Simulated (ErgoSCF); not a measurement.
# SbH3 (stibine): BLYP/STO-3G

What is the energy difference between two shapes of SbH3 (stibine) at BLYP/STO-3G? 

The results are computed with ErgoSCF 3.8.

3 further runs of the same task are left out: 3 set aside as unsound or not needed.

## 1. The molecule

SbH3 has 4 atoms, charge 0, and is taken as a singlet. SMILES: `[SbH3]`. The coordinates come from a PBE0-D4/def2-TZVP relaxation.

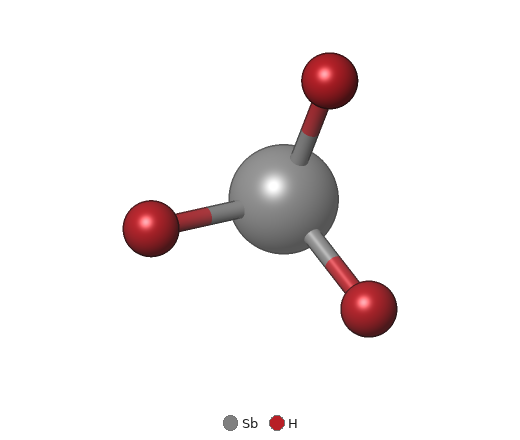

Viewed from a chosen angle; antimony grey, hydrogen red.

## 2. A single-point energy at BLYP/STO-3G

job.ego

```
set_nthreads(1)
molecule_inline
Sb     0.86228203    -0.58543715    -0.87777778
H      1.59473988     0.13643823     2.18055498
H     -1.96361442    -1.86024640     0.01681856
H     -0.49321852     2.30905635    -1.31959575
EOF
charge = 0
scf.use_diagonalization = 1
XC.type = "Turbo"
basis = "STO-3G"
tmpdir = "."
scf.max_number_of_iterations = 100
scf.output_mulliken_pop = 1
run "BLYP"
```

The basis set STO-3G is read from a file made from the Basis Set Exchange's data (not shown).

Launch:

```bash
$ ergo < job.ego
```

What it wrote:

```text
[...]
INDF Weighted mixed functional:
[...]
INSC Energy   1 =      -6454.13386762810
[...]
INDE E_LUMO =          0.14295381964
[...]
INSC Energy  10 =      -6255.06000413105  ( diff     -0.000000000010004 )
[...]
RESC CONVERGED after  10 iterations.
RESC FINAL ENERGY:      -6255.06000413105
[...]
INSC SCF: dipole_moment_x [atomic units] =      -0.21926174
INSC SCF: dipole_moment_y [atomic units] =       0.14888777
INSC SCF: dipole_moment_z [atomic units] =       0.22319372
[...]
```

It took 1.6 s on 1 thread of Arm Neoverse V2, shared host; peak memory 0.26 GiB.

## 3. The distorted shape at the same level

run.inp

```
# BLYP on H3Sb
set_nthreads("env")
molecule_inline
Sb   0.82001642  -0.72376133  -0.93361352
H    1.55988388   0.05124559   2.02109611
H   -1.86037679  -1.95535631   0.04834675
H   -0.58094149   2.17855564  -1.19846053
EOF
scf.max_number_of_iterations = 100
tmpdir = "."
XC.type = "Turbo"
scf.output_mulliken_pop = 1
scf.use_diagonalization = 1
basis = "STO-3G"
charge = 0
run "BLYP"
```

The basis set STO-3G is read from a file made from the Basis Set Exchange's data (not shown).

Launch:

```bash
$ ergo < run.inp
```

What it wrote:

```text
[...]
INDF Weighted mixed functional:
[...]
INSC Energy   1 =      -6454.23594455812
[...]
INDE E_LUMO =          0.13686559432
[...]
INSC Energy  11 =      -6255.05995275018  ( diff     -0.000000000032742 )
[...]
RESC CONVERGED after  11 iterations.
RESC FINAL ENERGY:      -6255.05995275018
[...]
INSC SCF: dipole_moment_x [atomic units] =      -0.20905911
INSC SCF: dipole_moment_y [atomic units] =       0.10892991
INSC SCF: dipole_moment_z [atomic units] =       0.21985217
[...]
```

Run time: 1.8 s. Hardware: 1 thread of Arm Neoverse V2, shared host; peak memory 0.26 GiB.

## 4. Results

Level: BLYP/STO-3G.

| quantity | value |
| --- | --- |
| first shape: total energy | -6255.06000 Eh |
| first shape: dipole moment | 0.88 D |
| distorted shape: total energy | -6255.05995 Eh |
| distorted shape: dipole moment | 0.82 D |
| energy change with the atoms displaced | 0.001 eV |

In words: With the atoms displaced the energy rises by 0.00 eV (0.1 kJ/mol). The first shape isn't relaxed at this level, so the change isn't measured from a minimum. The minimal basis adds a large error of its own. Relativity is left out (first shape) although the molecule holds a heavy atom. Relativity is left out (distorted shape) although the molecule holds a heavy atom.
